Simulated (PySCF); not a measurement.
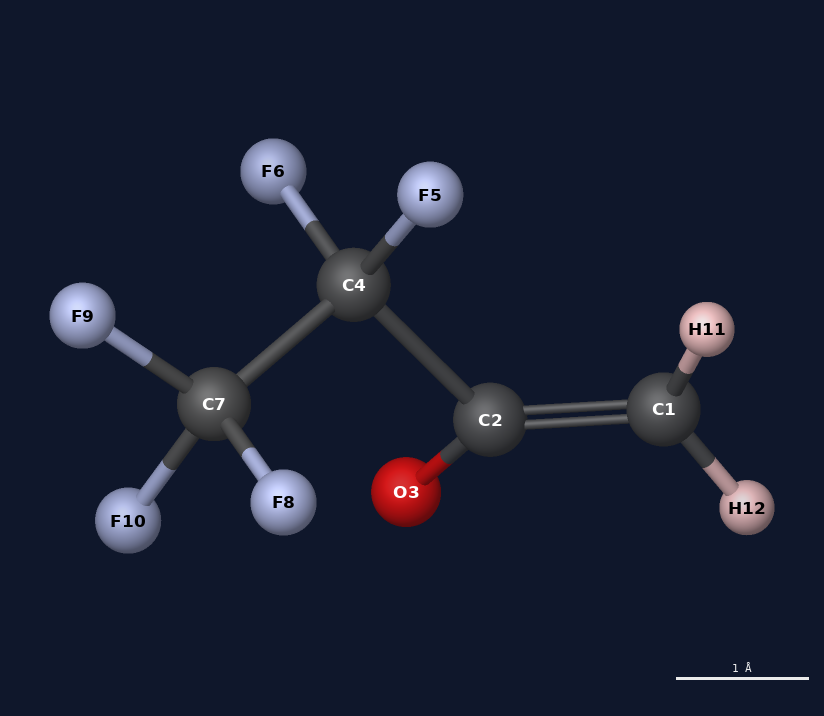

Atoms carry their numbers in the input. Charge −1, singlet. Geometry: a frame of a GFN2-xTB molecular-dynamics simulation, not a minimum.

What is the geometry at C2?

C2 has 3 neighbours (C1 at 1.35, O3 at 1.28, C4 at 1.67 Å); the arrangement is trigonal planar.

How are the neighbours of atom 4 arranged?

C4 has 4 neighbours (C2 at 1.67, F5 at 1.43, F6 at 1.35, C7 at 1.54 Å); the arrangement is tetrahedral.

What is the geometry at C7?

C7 has 4 neighbours (C4 at 1.54, F8 at 1.32, F9 at 1.36, F10 at 1.35 Å); the arrangement is tetrahedral.

What is the geometry at C1?

C1 has 3 neighbours (C2 at 1.35, H11 at 1.09, H12 at 1.10 Å); the arrangement is trigonal planar.

What is the dihedral angle C1–C2–C4–C7?

124° in size, that is anticlinal.

The PBE0/pcSseg-1 NMR shielding run behind this (12 atoms in its input) took 52 s of wall time on one thread (processor not recorded).
